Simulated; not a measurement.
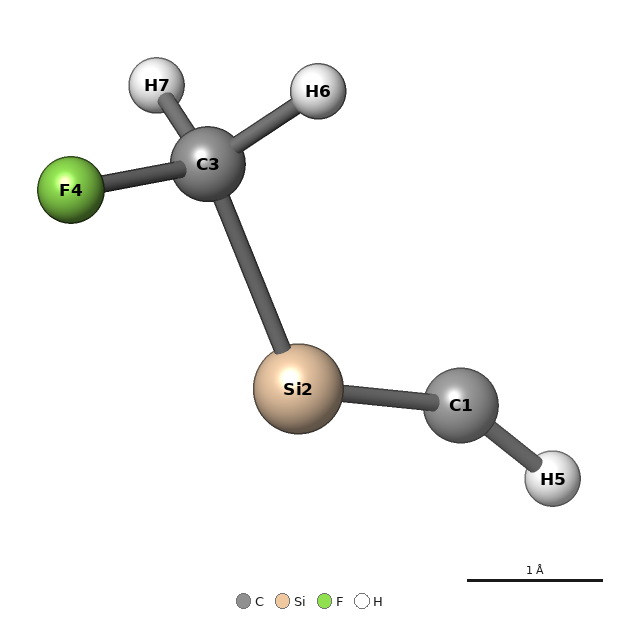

The view is orthographic, and the bar gives the scale. Computed geometry: PBE0-D4/def2-TZVP optimisation. No frequency run is at hand to confirm it as a minimum.

Reconstruct the coordinates (Å) as seen: x to the right, y up, z towards the viewer, origin at the mean of the atomic positions.

```xyz
7
C2H3FSi
C    1.23  -1.10  -1.15
Si   0.02  -0.97  -0.05
C   -0.65   0.69   0.61
F   -1.66   0.50   1.52
H    1.91  -1.64  -1.79
H    0.17   1.23   1.09
H   -1.03   1.28  -0.23
```

Run time: the PBE0-D4/def2-TZVP run behind this (7 atoms in its input) took 22 s on 2 threads of Arm Neoverse V1. The host was shared, and the program was a development build.
